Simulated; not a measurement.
```yaml
crystal:
  periodic: [false, false, false]
  atoms:
    - {symbol: Mg, position_ang: [-1.073045, 0.677050, -0.559746]}
    - {symbol: B, position_ang: [0.489853, -0.754447, 0.233356]}
    - {symbol: I, position_ang: [2.153565, 0.195395, 1.200855]}
    - {symbol: H, position_ang: [-2.184077, 1.805655, -1.117329]}
    - {symbol: H, position_ang: [0.632093, -1.942343, 0.252092]}
basis:
  gaussian: {orbitals: def2-TZVPP}
hamiltonian: {xc: pbe, dispersion: d4}
output: {forces: true}
```

Geometry: moved along internal coordinates away from the minimum.

What structure does this define?

It has 5 atoms: 1 boron, 2 hydrogen, 1 iodine and 1 magnesium (BH2IMg). As SMILES it reads `[MgH][BH]I`. Among its groups: B–H bond. All atoms lie on one plane. Coordination: 1 Mg linear; 1 B trigonal planar.

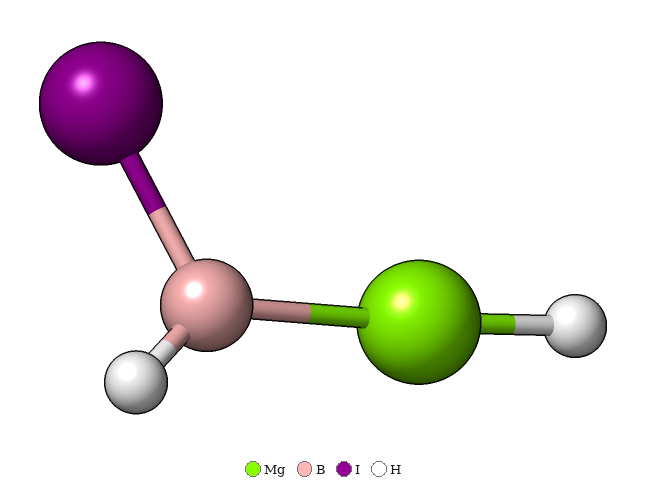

(Drawn from a calculation with the program.)

Cost: the run behind this (5 atoms in its input) took 2.6 s (wall time) on 2 threads (processor not recorded). The program was a development build.
